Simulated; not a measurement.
# Relaxation around an N vacancy in GaN

An N vacancy in GaN, a crystal with space group F4̄3m: charge state +3, in a supercell of 53 atoms whose total spin moment was set to 2 μB. The atoms were relaxed with r²SCAN.

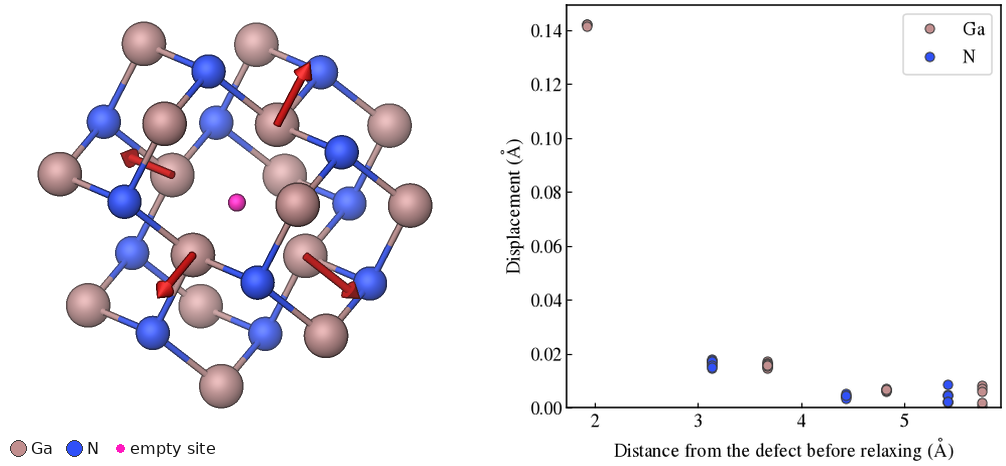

Left: the surroundings of the defect before relaxing, with arrows 11 times as long as the displacements. Right: how far each atom moves.

The nearest neighbours of the empty site are four Ga. Their distance from it grows from 1.92 to 2.06 Å on average. The largest displacement is 0.14 Å; beyond 4.7 Å, half the shortest distance between a defect and its periodic image, no atom moves by more than 0.01 Å.

Cost of the run (relaxation of atoms, r2SCAN, spin-polarised, Ga27N26, 53 atoms, charge +3, k-mesh 2×2×2, cutoff 500 eV): 8.9 min of wall time on 8 threads of Arm Neoverse V1, shared host.
